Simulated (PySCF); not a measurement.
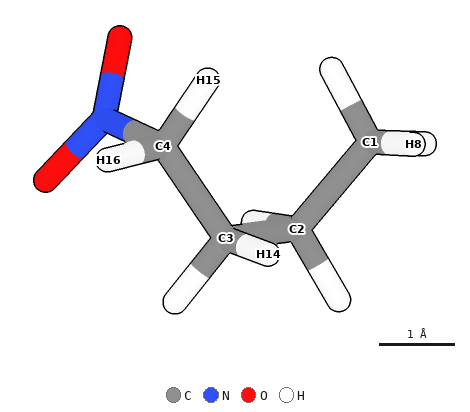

Figure 1. The input geometry (stick view, seen at a tilt; atoms are numbered from 1 in the order of the input). Bond lengths as drawn: C–C 1.52 to 1.53 Å, C–H 1.10 Å, C–N 1.50 Å and N–O 1.21 Å.

# C₄H₉NO₂: NMR shielding calculation

System: C₄H₉NO₂, SMILES CCCC[N+](=O)[O-].
Method: GIAO PBE/pcSseg-1 NMR shielding, non-relativistic, gas phase (PySCF 2.14.0).

The geometry comes from this level: PBE0-D3(BJ)/def2-SVP. Figures and captions count atoms from 1; the log counts them from 0 in places.

**Output**
```
coarse grid: 13160 points
cycle   1  E = -362.1251399121  dE =  9.924e-01  |g| = 1.253e+00  |ddm| = 3.520e+00
cycle   2  E = -361.1335006340  dE =  9.916e-01  |g| = 2.725e+00  |ddm| = 2.381e+00
cycle   3  E = -362.4066996291  dE = -1.273e+00  |g| = 2.257e-01  |ddm| = 1.680e+00
cycle   4  E = -362.4107124238  dE = -4.013e-03  |g| = 1.989e-01  |ddm| = 3.090e-01
cycle   5  E = -362.4149510817  dE = -4.239e-03  |g| = 1.483e-01  |ddm| = 1.991e-01
cycle   6  E = -362.4192066705  dE = -4.256e-03  |g| = 2.326e-02  |ddm| = 1.056e-01
cycle   7  E = -362.4193163483  dE = -1.097e-04  |g| = 4.064e-03  |ddm| = 2.053e-02
cycle   8  E = -362.4193198857  dE = -3.537e-06  |g| = 7.175e-04  |ddm| = 4.585e-03
final grid: 126592 points
cycle   9  E = -362.5044683046  dE = -9.951e-06  |g| = 2.270e-02  |ddm| = 4.570e-02
cycle  10  E = -362.5040911762  dE =  3.771e-04  |g| = 5.025e-02  |ddm| = 4.576e-02
cycle  11  E = -362.5045626977  dE = -4.715e-04  |g| = 5.473e-03  |ddm| = 3.179e-02
cycle  12  E = -362.5045686428  dE = -5.945e-06  |g| = 1.053e-03  |ddm| = 3.807e-03
cycle  13  E = -362.5045686050  dE =  3.778e-08  |g| = 1.190e-03  |ddm| = 1.438e-03
cycle  14  E = -362.5045688857  dE = -2.807e-07  |g| = 1.078e-04  |ddm| = 8.145e-04
cycle  15  E = -362.5045688880  dE = -2.241e-09  |g| = 3.278e-05  |ddm| = 1.070e-04
cycle  16  E = -362.5045688882  dE = -2.453e-10  |g| = 8.369e-06  |ddm| = 2.984e-05
```

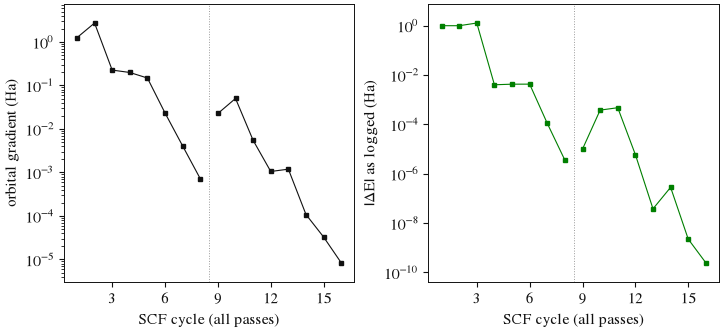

Figure 2. Convergence of the self-consistent field: orbital gradient and size of the energy change against the SCF cycle. The dotted line marks the change from a coarse to the final integration grid. The first 8 cycles use a coarse grid, the final grid takes over at cycle 9, and the field converges after 16 cycles in all.

```
converged SCF energy = -362.5045688882

GIAO shielding tensors (ppm)
atom      isotropic    diamagn.    paramagn.     s11        s22        s33       span
  0 C      167.628     247.656     -80.028    153.680    167.136    182.067     28.387
  1 C      158.557     247.427     -88.871    148.840    159.323    167.507     18.667
  2 C      146.870     248.019    -101.149    140.576    144.693    155.342     14.766
  3 C      104.826     250.122    -145.296     65.722     82.339    166.418    100.696
  4 N     -125.930     311.919    -437.849   -242.351   -177.614     42.175    284.526
  5 O     -346.800     398.490    -745.290   -732.913   -416.253    108.766    841.679
  6 O     -302.302     399.570    -701.872   -665.635   -414.198    172.927    838.562
  7 H       30.656      29.797       0.858     27.019     28.380     36.568      9.550
  8 H       29.778      30.771      -0.992     24.816     29.272     35.246     10.430
  9 H       30.051      28.238       1.813     25.876     27.373     36.905     11.029
 10 H       29.785      31.395      -1.610     25.872     29.002     34.481      8.609
 11 H       29.725      29.716       0.009     24.315     28.708     36.153     11.838
 12 H       28.748      30.272      -1.524     24.591     26.738     34.914     10.323
 13 H       29.789      30.641      -0.852     26.005     28.263     35.099      9.094
 14 H       26.871      31.416      -4.544     25.571     26.246     28.797      3.226
 15 H       27.062      28.918      -1.857     24.752     26.269     30.163      5.411
```

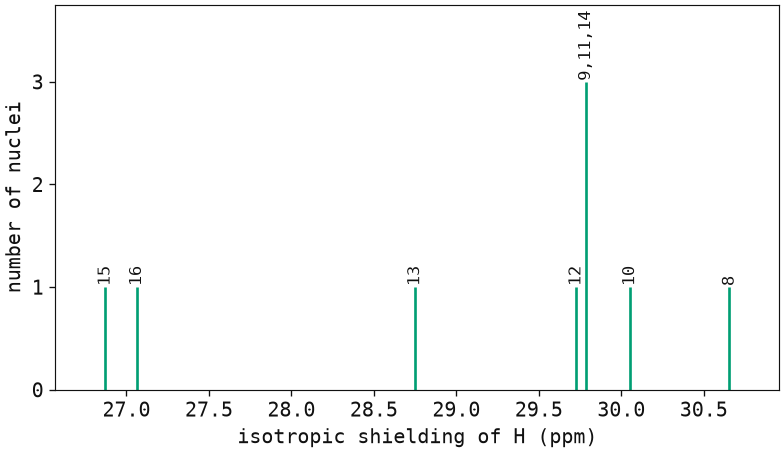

Figure 3. Isotropic shieldings of the hydrogen nuclei in this fixed geometry, labelled by atom number; shielding grows to the right, so chemical shift grows to the left. The least shielded is H15 (26.9 ppm), the most shielded H8 (30.7 ppm).

This output came from the following input.

**Input**
```
{"job": {"kind": "nmr", "xc": "PBE", "basis": "pcSseg-1", "pop": false}, "charge": 0, "multiplicity": 1}
C     -1.693202     0.509196     0.649225
C     -0.895562    -0.767712     0.430769
C      0.045140    -0.734275    -0.770487
C      1.056816     0.397950    -0.747387
N      1.877377     0.335303     0.501570
O      1.820907     1.276812     1.258351
O      2.529354    -0.668517     0.672389
H     -2.255007     0.794404    -0.255494
H     -1.042184     1.352773     0.926295
H     -2.420451     0.383728     1.464952
H     -0.310851    -0.999297     1.338379
H     -1.581030    -1.620876     0.299278
H      0.592975    -1.686385    -0.842778
H     -0.532946    -0.626458    -1.704221
H      0.596163     1.392137    -0.757471
H      1.770254     0.310498    -1.578714
```

The first line tells a small driver script what to run in PySCF; the rest is the geometry in Å.

Launched with:
```bash
OMP_NUM_THREADS=1 python <driver script> task.json out
```

**Key numbers**

| quantity | value |
| --- | --- |
| outcome | converged |
| total energy | −362.504569 hartree |
| HOMO | −6.66 eV |
| LUMO | −2.74 eV |
| dipole moment | 3.39 D |
| isotropic shielding, C | 104.8 to 167.6 ppm |
| isotropic shielding, N | −125.9 ppm |
| isotropic shielding, O | −346.8 to −302.3 ppm |
| isotropic shielding, H | 26.9 to 30.7 ppm |
| hardware | 1 CPU thread, shared host |
| wall time | 23 s |
| peak memory | 0.92 GiB |

Hardware used: one thread of Intel Xeon 6975P-C. The machine was shared with other jobs.
